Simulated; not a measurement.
# Run report: TaBeB, single-point calculation

- system: TaBeB (P-6m2, 3 atoms in the cell)
- method: DFT, PBEsol, plane waves, PAW

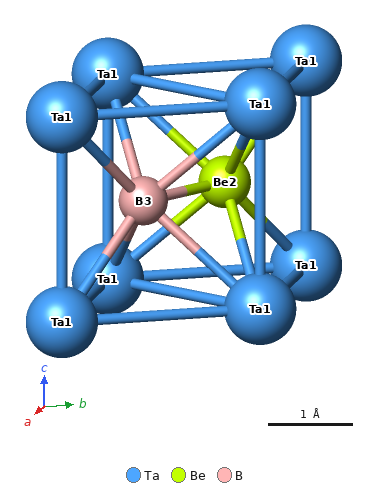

The structure as given in the input (ball-and-stick view of the cell of the calculation, seen slightly off an axis; atoms are numbered from 1 in the order of the input). An atom can appear more than once, as a periodic image. Near neighbours in the periodic cell (some may lie outside the picture): Ta has 6 B at 1.90 Å, 6 Be at 1.90 Å and 8 Ta at 2.48 to 2.51 Å; Be has 3 B at 1.43 Å and 6 Ta at 1.90 Å; B has 3 Be at 1.43 Å and 6 Ta at 1.90 Å.

## Input
```yaml
crystal:
  lattice:
    - [2.4809400177, 0.0, 0.0]
    - [-1.2404700089, 2.1485570806, 0.0]
    - [0.0, 0.0, 2.5065905787]
  atoms:
    - { symbol: Ta, position: [0.0, 0.0, 0.0] }
    - { symbol: Be, position: [0.3333333333, 0.6666666667, 0.5] }
    - { symbol: B, position: [0.6666666667, 0.3333333333, 0.5] }
kpoints:
  mp_grid: { grid: [13, 13, 11] }
  band_path:
    path:
      - [0.0, 0.0, 0.0]
      - [0.5, 0.0, 0.0]
      - [0.3333333333, 0.3333333333, 0.0]
      - [0.0, 0.0, 0.0]
      - [0.0, 0.0, 0.5]
      - [0.5, 0.0, 0.5]
      - [0.3333333333, 0.3333333333, 0.5]
      - [0.0, 0.0, 0.5]
      - [0.5, 0.0, 0.5]
    npoints: 6
scf:
  occupations: { method: tetrahedron_uncorrected }
  algorithm: direct_min
hamiltonian:
  xc: pbesol
  pseudopotentials: { kind: paw }
output:
  forces: true
  stress: true
  eigenvalues: true
  populations: true
magnetization:
  spin_polarized: true
```

Machine: 1 thread of AMD EPYC (Zen 3), 32 GiB of memory available, shared host.

Run as:
```bash
dft run input.yaml --threads 1 --pin off --max-ram 3072MiB --backend cpu --events-out ev --progress --plain --runs-dir out
```

## The program's output
```
Error: inconsistent input (scf.algorithm, scf.occupations.method): direct minimisation with tetrahedron occupations — the free energy that is minimised is that of smeared or fixed occupations, and a tetrahedron fill has neither; use a smearing scheme or fixed occupations, or the default algorithm without scf.convergence.dm_fallback
```

## Outcome

| quantity | value |
| --- | --- |
| outcome | refused by the program |
| space group (tolerance 0.01 Å) | P-6m2 (187) |

Settings chosen away from the usual ones: scf.occupations.width = null, scf.occupations.method = "tetrahedron_uncorrected", scf.algorithm = "direct_min", magnetization = {"spin_polarized": true}. The program refused the input: “inconsistent input (scf.algorithm, scf.occupations.method): direct minimisation with tetrahedron occupations — the free energy that is minimised is that of smeared or fixed occupations, and a tetrahedron fill has neither; use a smearing scheme or fixed occupations, or the default algorithm without scf.convergence.dm_fallback”

Cost: the run behind this (3 atoms in its input) lasted 0.06 s of wall time on one thread of AMD EPYC 7R43 (Zen 3). The machine was shared, and the program was a development build.
